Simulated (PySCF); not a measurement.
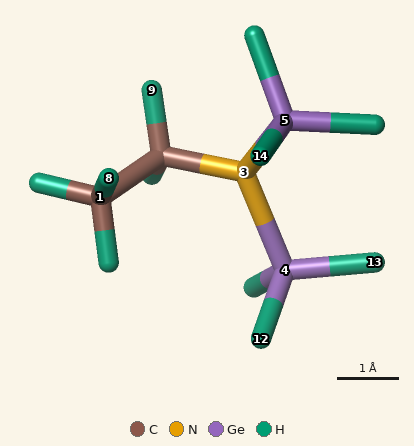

The structure (stick view, seen at a tilt; atoms are numbered from 1 in the order of the input). Sticks mark near contacts. Bond lengths as drawn: C–C 1.52 Å, C–H 1.09 to 1.10 Å, C–N 1.45 Å, Ge–H 1.49 to 1.51 Å and Ge–N 1.82 Å.

# C2H11Ge2N: excited-state calculation

System: C2H11Ge2N.
Method: TDA HCTH407/def2-SVPD, vertical, gas phase, core orbitals frozen in the response (PySCF 2.14.0).

The run did not end well. The geometry comes from this level: GFN2-xTB.

### Input
```
{"job": {"kind": "uv", "xc": "HCTH407", "basis": "def2-SVPD", "nstates": 12, "ntriplets": 2, "tda": true, "scf": {"diis": false, "guess": "1e", "max_cycle": 88}}, "charge": 0, "multiplicity": 1}
C     -1.804784    -0.217481     0.748982
C     -1.010440     0.161387    -0.494345
N      0.426971     0.153048    -0.287858
Ge     1.258091    -1.469753    -0.225585
Ge     1.152799     1.558470     0.620942
H     -2.872279    -0.194498     0.541937
H     -1.527535    -1.220413     1.075648
H     -1.585306     0.482802     1.555482
H     -1.307487     1.166129    -0.820383
H     -1.247162    -0.541012    -1.303255
H      0.620811    -2.299257    -1.300218
H      1.128020    -2.197048     1.090492
H      2.707374    -1.218253    -0.485328
H      0.990121     1.493212     2.119576
H      2.613192     1.569597     0.307458
H      0.450014     2.782014     0.112528
```

The first line tells a small driver script what to run in PySCF; the rest is the geometry in Å.

Machine: 1 CPU thread, shared host.

Launched with:
```bash
OMP_NUM_THREADS=1 python <driver script> task.json out
```

### What the program printed
```
final grid: 118576 points
cycle   1  E = -3416.5051322863  dE =  7.432e+02  |g| = 2.814e+01  |ddm| = 1.377e+03
cycle   2  E = -4060.1397454747  dE = -6.436e+02  |g| = 9.738e+00  |ddm| = 1.374e+03
cycle   3  E = -3354.1923767782  dE =  7.059e+02  |g| = 2.790e+01  |ddm| = 9.255e+02
cycle   4  E = -4059.7285106983  dE = -7.055e+02  |g| = 9.694e+00  |ddm| = 9.256e+02
cycle   5  E = -3354.4719993139  dE =  7.053e+02  |g| = 2.796e+01  |ddm| = 9.292e+02
cycle   6  E = -4059.7253402767  dE = -7.053e+02  |g| = 9.694e+00  |ddm| = 9.292e+02
cycle   7  E = -3354.4753519208  dE =  7.052e+02  |g| = 2.796e+01  |ddm| = 9.293e+02
cycle   8  E = -4059.7253062365  dE = -7.052e+02  |g| = 9.694e+00  |ddm| = 9.293e+02
cycle   9  E = -3354.4753893020  dE =  7.052e+02  |g| = 2.796e+01  |ddm| = 9.293e+02
cycle  10  E = -4059.7253058680  dE = -7.052e+02  |g| = 9.694e+00  |ddm| = 9.293e+02
[... 68 cycles left out ...]
cycle  79  E = -3354.4753897157  dE =  7.052e+02  |g| = 2.796e+01  |ddm| = 9.293e+02
cycle  80  E = -4059.7253058640  dE = -7.052e+02  |g| = 9.694e+00  |ddm| = 9.293e+02
cycle  81  E = -3354.4753897156  dE =  7.052e+02  |g| = 2.796e+01  |ddm| = 9.293e+02
cycle  82  E = -4059.7253058640  dE = -7.052e+02  |g| = 9.694e+00  |ddm| = 9.293e+02
cycle  83  E = -3354.4753897157  dE =  7.052e+02  |g| = 2.796e+01  |ddm| = 9.293e+02
cycle  84  E = -4059.7253058640  dE = -7.052e+02  |g| = 9.694e+00  |ddm| = 9.293e+02
cycle  85  E = -3354.4753897156  dE =  7.052e+02  |g| = 2.796e+01  |ddm| = 9.293e+02
cycle  86  E = -4059.7253058640  dE = -7.052e+02  |g| = 9.694e+00  |ddm| = 9.293e+02
cycle  87  E = -3354.4753897157  dE =  7.052e+02  |g| = 2.796e+01  |ddm| = 9.293e+02
cycle  88  E = -4059.7253058640  dE = -7.052e+02  |g| = 9.694e+00  |ddm| = 9.293e+02
SCF not converged, last energy = -4059.7253058640
```

### Outcome

| quantity | value |
| --- | --- |
| outcome | not converged |
| total energy | −4059.725306 hartree |
| HOMO | −245.59 eV |
| LUMO | −202.32 eV |
| dipole moment | 237.79 D |
| wall time | 4 min |
| peak memory | 0.71 GiB |

### Diagnosis

Some settings of this run were drawn to be unusual or wrong. The run did not converge. At least one of its steps failed, so the values that rest on that step are not results. Spin–orbit coupling is left out, which matters for the heavy atoms.

Hardware used: one thread of Arm Neoverse V2. The machine was shared with other jobs.
